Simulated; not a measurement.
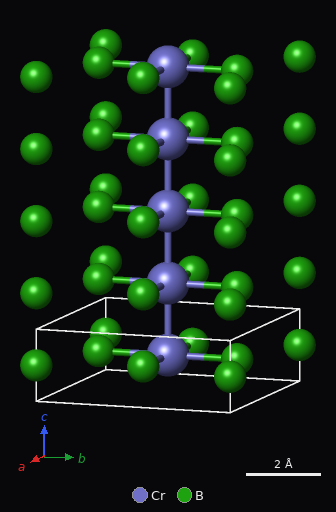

This is the input geometry for a relaxation of solid CrB$_{5}$ (a generated structure, set up in P4/mmm) (coarse preliminary run). Style: ball-and-stick. Shown: the cell of the calculation, repeated 1 × 1 × 5 with one cell outlined, slightly off an axis.

Theory: DFT PBE, scalar-relativistic, plane waves, PAW.

Input file:
```yaml
crystal:
  lattice:
    - [5.5847887675, 0.0, 0.0]
    - [0.0, 5.5847887675, 0.0]
    - [0.0, 0.0, 1.9818952868]
  atoms:
    - { symbol: Cr, position: [0.5, 0.5, 0.5], spin: 0.23 }
    - { symbol: B, position: [0.14324192, 0.5, 0.5] }
    - { symbol: B, position: [0.85675808, 0.5, 0.5] }
    - { symbol: B, position: [0.5, 0.14324192, 0.5] }
    - { symbol: B, position: [0.5, 0.85675808, 0.5] }
    - { symbol: B, position: [0.0, 0.0, 0.5] }
basis:
  ecutwfc: 420
kpoints:
  mp_grid: { grid: [4, 4, 8] }
hamiltonian:
  xc: pbe
scf:
  occupations: { method: gaussian, width: 0.1 }
  lower_state_search: "off"
output:
  forces: true
  stress: true
  eigenvalues: true
  populations: true
magnetization:
  spin_polarized: true
relax:
  adjacent_minimum: "off"
  f_tol: 0.04
  max_steps: 70
  cell: { stress_tol: 0.4 }
```

Command:
```bash
dft run input.yaml --threads 1 --pin off --max-ram 2560MiB --backend cpu --events-out ev --progress --plain --runs-dir out
```

### Where does the relaxation end?

No atom moves by more than 0.005 Å relative to the cell. The drawn cell changes as follows: a = b 5.585 → 5.569 Å (−0.3 %), c 1.982 → 2.010 Å (+1.4 %); the volume changes by +0.9 %. Among the contacts that change: Cr1–Cr1 1.982 → 2.010 Å, Cr1–B2 1.992 → 1.987 Å, B2–B3 1.600 → 1.596 Å. The space group stays P4/mmm (No. 123). The energy falls by 13.4 meV per cell of the calculation in 3 accepted moves (4 points after the start). Largest force component: 0.016 eV/Å at the start, 0.013 eV/Å at the end. Pressure: 1.37 GPa at the start and −0.06 GPa at the end. At 1 point the geometry stayed and the basis and grid were re-selected for the new cell (energy shift of 0.5 meV per cell of the calculation at most each time). The program noted that the starting moments weren't kept. The run took 31 s on 1 thread of Arm Neoverse V1, on a shared host, peak memory 0.37 GiB.

The structure at the end:

```
CELL_PARAMETERS angstrom
5.56898 0.00000 0.00000
0.00000 5.56898 0.00000
0.00000 0.00000 2.01038
ATOMIC_POSITIONS crystal
Cr 0.50000 0.50000 0.50000
B 0.14327 0.50000 0.50000
B 0.85673 0.50000 0.50000
B 0.50000 0.14327 0.50000
B 0.50000 0.85673 0.50000
B 0.00000 0.00000 0.50000
```

The end point in the same view:

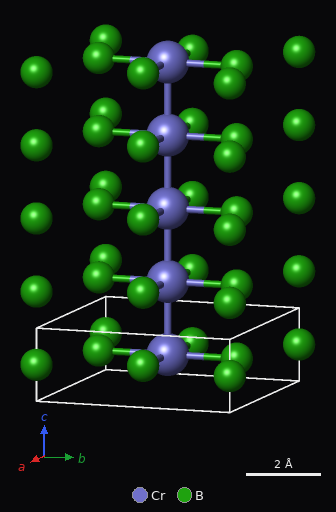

Limits of the set-up: the k-point mesh is coarse for a cell with partly filled bands.
